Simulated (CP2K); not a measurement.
**SiClOF2 (SMILES [O][Si](F)(F)Cl) at AM1**

Aim: the vertical ionisation energy of SiClOF2 at AM1, from 2 runs. 

The calculation is run with CP2K 2026.2.

13 further runs of the same task are left out: 11 that didn't finish, 2 set aside as unsound or not needed.

### 1 Starting point

SiClOF2: 5 atoms, total charge 0, spin state doublet. SMILES: `[O][Si](F)(F)Cl`. The coordinates come from a PBE0-D4/def2-TZVP relaxation.

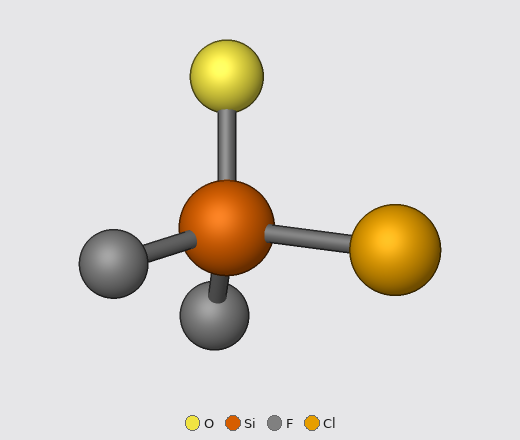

The structure, seen from a chosen angle (oxygen yellow, silicon orange, fluorine grey, chlorine amber).

### 2 A single-point energy at AM1

File mol.inp:

```
&GLOBAL
 PROJECT_NAME mol
 RUN_TYPE ENERGY
 PRINT_LEVEL MEDIUM
&END GLOBAL
&FORCE_EVAL
 METHOD QUICKSTEP
 &DFT
  CHARGE 0
  MULTIPLICITY 2
  UKS T
  ! Quickstep
  &QS
   METHOD AM1
   EPS_DEFAULT 1.0E-10
   &SE
    &COULOMB
     CUTOFF [angstrom] 50
     RC_RANGE [angstrom] 0
    &END COULOMB
    &EXCHANGE
     CUTOFF [angstrom] 50
     RC_RANGE [angstrom] 0
    &END EXCHANGE
   &END SE
  &END QS
  &POISSON
   PERIODIC NONE
   POISSON_SOLVER ANALYTIC
  &END POISSON
  ! self-consistent field
  &SCF
   SCF_GUESS ATOMIC
   EPS_SCF 1.0E-07
   MAX_SCF 30
   &OT ON
    MINIMIZER CG
    PRECONDITIONER FULL_ALL
   &END OT
   &OUTER_SCF
    EPS_SCF 1.0E-07
    MAX_SCF 5
   &END OUTER_SCF
  &END SCF
  ! extra output
  &PRINT
   &MOMENTS
    PERIODIC F
    REFERENCE COM
    MAX_MOMENT 1
   &END MOMENTS
   &MO_CUBES
    NLUMO 1
    NHOMO -1
    WRITE_CUBE F
   &END MO_CUBES
   &HIRSHFELD OFF
   &END HIRSHFELD
  &END PRINT
 &END DFT
 ! structure
 &SUBSYS
  &CELL
   ABC [angstrom] 14.6 14.9 14.4
   PERIODIC NONE
  &END CELL
  &COORD
   UNIT bohr
   O     -0.3271116     0.0920297     3.0658917
   Si     0.1341706    -0.1742327     0.0105825
   F     -0.7078914    -2.8219280    -1.0255544
   F      2.9889798     0.1405956    -0.7254659
   Cl    -1.9938500     2.6242627    -1.4036886
  &END COORD
  &TOPOLOGY
   &CENTER_COORDINATES
   &END CENTER_COORDINATES
  &END TOPOLOGY
 &END SUBSYS
&END FORCE_EVAL
```

On the command line:

```console
$ OMP_NUM_THREADS=1 cp2k.psmp -i mol.inp > mol.out 2>&1
```

The program printed:

```text
CP2K| version string:                                       CP2K version 2026.2
[...]
 GLOBAL| Method name                                                        CP2K
[...]
 GLOBAL| Run type                                                         ENERGY
[...]
                             - Atoms:                                          5
[...]
                             - Spherical basis functions:                     20
[...]
 Number of electrons:                                                         16
[...]
     1 OT CG       0.15E+00    0.0     0.14956395       -60.7200035491 -6.07E+01
[...]
    17 OT CG       0.13E+01    0.0     0.00000010       -64.3827295650 -8.30E-12
  *** SCF run converged in    17 steps ***
  Core-core repulsion energy [eV]:                           2131.80030410481049
  Core Hamiltonian energy [eV]:                             -2982.11405675352762
  Two-electron integral energy [eV]:                        -1803.25883055217014
  Electronic energy [eV]:                                   -3883.74347202961280
  Total energy [eV]:                                        -1751.94316792480254
  Atomic reference energy [eV]:                              1742.05923737653552
  Heat of formation [kcal/mol]:                              -227.92887123424021
[...]
 SE_DIPOLE| Moment [Debye]         -0.48675045       0.59179027       0.13997349
 SE_DIPOLE| Derivative [a.u.]       0.00000000       0.00000000       0.00000000
 *** WARNING in qs_scf_post_se.F:140 :: Printing of MO cube files not ***
 *** implemented for Semi-Empirical method.                           ***
 ENERGY| Total FORCE_EVAL ( QS ) energy [hartree]            -64.382729564953394
[...]
```

It took 1.2 s on 1 thread of Arm Neoverse V1, shared host.

### 3 The singlet cation at the same level

File run.inp:

```
&global
 project run
 run_type ENERGY
 print_level MEDIUM
&end
&force_eval
 method QUICKSTEP
 &dft
  charge 1
  multiplicity 1
  &qs
   method AM1
   eps_default 1.0E-10
   &se
    &coulomb
     cutoff [angstrom] 50
     rc_range [angstrom] 0
    &end
    &exchange
     cutoff [angstrom] 50
     rc_range [angstrom] 0
    &end
   &end
  &end
  &poisson
   periodic NONE
   poisson_solver ANALYTIC
  &end
  &scf
   scf_guess ATOMIC
   eps_scf 1.0E-07
   max_scf 30
   &ot ON
    minimizer CG
    preconditioner FULL_ALL
   &end
   &outer_scf
    eps_scf 1.0E-07
    max_scf 5
   &end
  &end
  &print
   &moments
    periodic F
    reference COM
    max_moment 1
   &end
   &mo_cubes
    nlumo 1
    nhomo -1
    write_cube F
   &end
   &hirshfeld OFF
   &end
  &end
 &end
 &subsys
  &cell
   abc [angstrom] 14.6 14.9 14.4
   periodic NONE
  &end
  &coord
   UNIT bohr
   O     -0.3271116     0.0920297     3.0658917
   Si     0.1341706    -0.1742327     0.0105825
   F     -0.7078914    -2.8219280    -1.0255544
   F      2.9889798     0.1405956    -0.7254659
   Cl    -1.9938500     2.6242627    -1.4036886
  &end
  &topology
   &center_coordinates
   &end
  &end
 &end
&end
```

On the command line:

```console
$ OMP_NUM_THREADS=1 cp2k.psmp -i run.inp > run.out 2>&1
```

The program printed:

```text
CP2K| version string:                                       CP2K version 2026.2
[...]
 GLOBAL| Method name                                                        CP2K
[...]
 GLOBAL| Run type                                                         ENERGY
[...]
                             - Atoms:                                          5
[...]
                             - Spherical basis functions:                     20
[...]
 Number of electrons:                                                         30
[...]
     1 OT CG       0.15E+00    0.0     0.30534307       -60.2081353445 -6.02E+01
[...]
    16 OT CG       0.35E+00    0.0     0.00000008       -63.8559738768 -7.08E-12
  *** SCF run converged in    16 steps ***
  Core-core repulsion energy [eV]:                           2131.80030410481049
  Core Hamiltonian energy [eV]:                             -2899.61997186503368
  Two-electron integral energy [eV]:                        -1939.57949786954759
  Electronic energy [eV]:                                   -3869.40972079980702
  Total energy [eV]:                                        -1737.60941669499698
  Atomic reference energy [eV]:                              1742.05923737653552
  Heat of formation [kcal/mol]:                               102.61531080018658
[...]
 SE_DIPOLE| Moment [Debye]          0.92419649      -0.89746484      -2.54059449
 SE_DIPOLE| Derivative [a.u.]       0.00000000       0.00000000       0.00000000
 *** WARNING in qs_scf_post_se.F:140 :: Printing of MO cube files not ***
 *** implemented for Semi-Empirical method.                           ***
 ENERGY| Total FORCE_EVAL ( QS ) energy [hartree]            -63.855973876769163
[...]
```

Wall time 0.68 s (1 thread of Arm Neoverse V1, shared host).

### 4 Summary of results

Level: AM1.

```
                                          quantity            value
                     doublet SiClOF2: total energy     -64.38273 Eh
                    doublet SiClOF2: dipole moment           0.78 D
                doublet SiClOF2: heat of formation  -227.9 kcal/mol
                      singlet cation: total energy     -63.85597 Eh
                 singlet cation: heat of formation   102.6 kcal/mol
vertical ionisation energy (to the singlet cation)        14.334 eV
```

What this shows: Removing an electron at fixed nuclei costs 14.33 eV (331 kcal/mol). Only the singlet of the ionised species was computed; a triplet could lie lower.
